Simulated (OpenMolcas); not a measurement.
# A workflow on N2H3 (hydrazinyl radical)

Wanted: a series of 9 runs (UHF/def2-TZVP, CASSCF(3,3)/def2-TZVP, CASPT2(3,3)/def2-TZVP, CASPT2[IPEA 0](3,3)/def2-TZVP, SC-NEVPT2(3,3)/def2-TZVP, PC-NEVPT2(3,3)/def2-TZVP, MC-PDFT[tPBE](3,3)/def2-TZVP, MC-PDFT[ftPBE](3,3)/def2-TZVP, and more) of N2H3 (hydrazinyl radical). 

Program for the calculation: OpenMolcas 26.06.

## 1. The molecule

The species is N2H3 (5 atoms), meant as a doublet with charge 0. SMILES: `[NH]N`. The N1–N2 distance was set to 1.739 Å, away from the relaxed value.

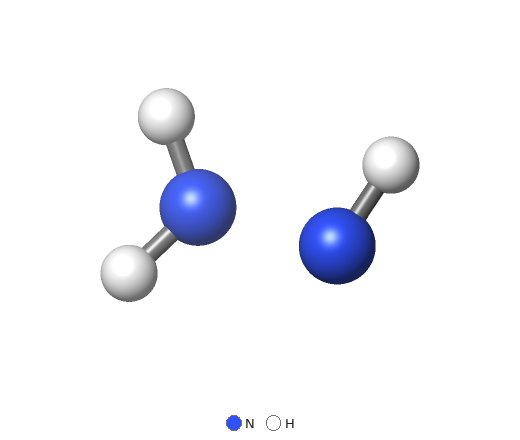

Viewed from a chosen angle; nitrogen blue, hydrogen white.

## 2. The energy at UHF/def2-TZVP (run 1)

mol.xyz

```xyz
5

N     -0.205284    -1.134179     0.700811
N     -0.128660     0.235610    -0.368450
H      0.742156    -1.267579     1.058041
H     -1.030950     0.592300    -0.640030
H      0.587360     0.941580    -0.256830
```

step1.inp

```
&GATEWAY
  BasLib=$CurrDir
  Coord=mol.xyz
  Basis=def2-TZVP
  Group=NoSym

&SEWARD

&SCF
  UHF
  Spin=2
  Scramble=0.25
  PrOrbitals=0
```

The basis set def2-TZVP is read from a file made from the Basis Set Exchange's data (not shown).

Run with:

```
$ export MOLCAS_MEM=1860
$ pymolcas step1.inp > step1.log
```

Log:

```text
--- Start Module: gateway ---
[...]
--- Stop Module: gateway /rc=_RC_ALL_IS_WELL_ ---
--- Start Module: seward ---
[...]
      Basis functions           80
--- Stop Module: seward /rc=_RC_ALL_IS_WELL_ ---
[...]
--- Start Module: scf ---
[...]
       Convergence after  23 Iterations
[...]
::    Total SCF energy                               -110.5565300750
[...]
      Total spin, S                                     0.5813600682
[...]
      Total electronic charge=   17.000000
      Total            charge=   -0.000000
[...]
      Dipole Moment (debye):
      Origin of the operator (angstrom)=   -0.1410   -0.3969    0.1552
                   X=  1.2139E+00               Y=  1.3717E+00               Z=  5.5153E-01           Total=  1.9129E+00
      Quadrupole Moment (debye*angstrom):
[...]
--- Stop Module: scf /rc=_RC_ALL_IS_WELL_ ---
[...]
```

Wall time 6.9 s (1 thread of Arm Neoverse V1, shared host); peak memory 0.45 GiB.

## 3. The energy at CASSCF(3,3)/def2-TZVP (run 2)

mol.xyz is that of step 2.

step2.inp

```
* H3N2 CASSCF
&GATEWAY
BasLib = $CurrDir
Coord = mol.xyz
Basis = def2-TZVP
Group = NoSym
&SEWARD
&RASSCF
FileOrb = $CurrDir/step1.UnaOrb
Spin = 2
Nactel = 3 0 0
Inactive = 7
Ras2 = 3
OrbListing = Nothing
OrbAppear = Compact
```

The basis set def2-TZVP is read from a file made from the Basis Set Exchange's data (not shown).

Run with:

```
$ export MOLCAS_MEM=1860
$ pymolcas step2.inp > step2.log
```

Log:

```text
--- Start Module: gateway ---
[...]
--- Stop Module: gateway /rc=_RC_ALL_IS_WELL_ ---
--- Start Module: seward ---
[...]
      Basis functions           80
--- Stop Module: seward /rc=_RC_ALL_IS_WELL_ ---
[...]
--- Start Module: rasscf ---
[...]
      Number of active orbitals                  3
[...]
      Spin quantum number                      0.5
[...]
      Active orbitals                            3
[...]
      Number of CSFs                             8
[...]
      Number of root(s) required                 1
[...]
      Convergence after 14 iterations
[...]
      printout of CI-coefficients larger than  0.05 for root  1
      energy=    -110.590464
      conf/sym  111     Coeff  Weight
             1  2u0  -0.97447 0.94959
             4  udu  -0.06814 0.00464
             8  0u2  -0.20935 0.04383
      Natural orbitals and occupation numbers for root  1
      sym 1:   1.905515   1.000116   0.094369
      ************************************************************************************************************************
      *                                                    Final results                                                     *
[...]
::    RASSCF root number  1 Total energy:   -110.59046409
[...]
      Total electronic charge=   17.000000
      Total            charge=   -0.000000
[...]
      Dipole Moment (debye):
      Origin of the operator (angstrom)=   -0.1410   -0.3969    0.1552
                   X=  1.2008E+00               Y=  1.4279E+00               Z=  5.3280E-01           Total=  1.9403E+00
      Quadrupole Moment (debye*angstrom):
[...]
--- Stop Module: rasscf /rc=_RC_ALL_IS_WELL_ ---
[...]
```

Run time: 6.6 s. Hardware: 1 thread of Arm Neoverse V1, shared host; peak memory 0.45 GiB.

Runs 3 to 8 aren't shown in full; the table further down has their settings and results.

## 4. The energy at MRCI(3,3)/def2-TZVP (run 9)

mol.xyz is that of step 3.

step9.input

```
* H3N2 MRCI
>>> EXPORT MOLCAS_PRINT=2

&GATEWAY
 BASLIB = $CurrDir
 COORD = mol.xyz
 BASIS = def2-TZVP
 GROUP = NoSym

&SEWARD

&RASSCF
 FILEORB = $CurrDir/step2.RasOrb
 SPIN = 2
 NACTEL = 3 0 0
 INACTIVE = 7
 RAS2 = 3
 ORBLISTING = Nothing
 ORBAPPEAR = Compact

&MOTRA
 LUMORB
 FROZEN = 2

&GUGA
 ELECTRONS = 13
 SPIN = 2
 INACTIVE = 5
 ACTIVE = 3
 CIALL = 1

&MRCI
 SDCI
```

The basis set def2-TZVP is read from a file made from the Basis Set Exchange's data (not shown).

Run with:

```
$ export MOLCAS_MEM=1860
$ pymolcas step9.input > step9.log
```

Log:

```text
--- Start Module: gateway ---
[...]
--- Stop Module: gateway /rc=_RC_ALL_IS_WELL_ ---
[...]
      Basis functions           80
[...]
      Number of active orbitals                  3
[...]
      Spin quantum number                      0.5
[...]
      Active orbitals                            3
[...]
      Number of CSFs                             8
[...]
      Number of root(s) required                 1
[...]
      Convergence after  4 iterations
[...]
      printout of CI-coefficients larger than  0.05 for root  1
      energy=    -110.590464
      conf/sym  111     Coeff  Weight
             1  2u0  -0.97447 0.94959
             4  udu  -0.06814 0.00464
             8  0u2  -0.20935 0.04383
      Natural orbitals and occupation numbers for root  1
      sym 1:   1.905514   1.000116   0.094370
      ************************************************************************************************************************
      *                                                    Final results                                                     *
[...]
::    RASSCF root number  1 Total energy:   -110.59046409
[...]
      Dipole Moment (debye):
      Origin of the operator (angstrom)=   -0.1410   -0.3969    0.1552
                   X=  1.2008E+00               Y=  1.4278E+00               Z=  5.3284E-01           Total=  1.9402E+00
      Quadrupole Moment (debye*angstrom):
[...]
--- Start Module: guga ---
[...]
       (But an ACPF correction will be computed)
       USE THE DEFAULT ACPF G-VALUE GFAC=  0.15384615384615385
[...]
                      CI ENERGY:  -110.94769480
[...]
                ACPF CORRECTION:    -0.03317197
[...]
      Total electronic charge=   17.000000
      Total            charge=    0.000000
[...]
     ACPF CORRECTION:     -0.03317197
[...]
  CI State   1     Total energy:   -110.94769480     QDav:     -0.03987648     QACPF:     -0.03317197
[...]
```

Run time: 42 s. Hardware: 1 thread of Arm Neoverse V1, shared host; peak memory 0.45 GiB.

## 5. The series

| run | level | scramble | active rule | energy (Eh) | dipole moment (D) of the reference | wall time |
| --- | --- | --- | --- | --- | --- | --- |
| 1 | UHF/def2-TZVP | 0.25 | – | -110.556530 | 1.91 | 6.9 s |
| 2 | CASSCF(3,3)/def2-TZVP | – | uhf natural orbitals | -110.590464 | 1.94 | 6.6 s |
| 3 | CASPT2(3,3)/def2-TZVP | – | uhf natural orbitals | -110.950589 | 1.94 | 5.1 s |
| 4 | CASPT2[IPEA 0](3,3)/def2-TZVP | – | uhf natural orbitals | -110.957443 | 1.94 | 5.1 s |
| 5 | SC-NEVPT2(3,3)/def2-TZVP | – | uhf natural orbitals | -110.946466 | 1.94 | 4.8 s |
| 6 | PC-NEVPT2(3,3)/def2-TZVP | – | uhf natural orbitals | -110.947230 | 1.94 | 4.8 s |
| 7 | MC-PDFT[tPBE](3,3)/def2-TZVP | – | uhf natural orbitals | -111.047931 | 1.94 | 5.1 s |
| 8 | MC-PDFT[ftPBE](3,3)/def2-TZVP | – | uhf natural orbitals | -111.090390 | 1.94 | 5.4 s |
| 9 | MRCI(3,3)/def2-TZVP | – | uhf natural orbitals | -110.947695 | 1.94 | 42 s |

## 6. What came out

| quantity | value |
| --- | --- |
| run 9, MRCI(3,3)/def2-TZVP: total energy | -110.94769 Eh |
| run 9, MRCI(3,3)/def2-TZVP: dipole moment (CASSCF density) | 1.94 D |

**Reading.** Below the UHF energy at the same shape and in the same basis (def2-TZVP): CASSCF(3,3) -33.9 mEh; CASPT2(3,3) -394.1 mEh; CASPT2[IPEA 0](3,3) -400.9 mEh; SC-NEVPT2(3,3) -389.9 mEh; PC-NEVPT2(3,3) -390.7 mEh; MRCI(3,3) -391.2 mEh. Active-space methods hold only the correlation inside their space unless a perturbation or CI step follows. Spin contamination of the reference: run 1 ⟨S²⟩ = 0.92. All runs together took 86 s, the longest 42 s.
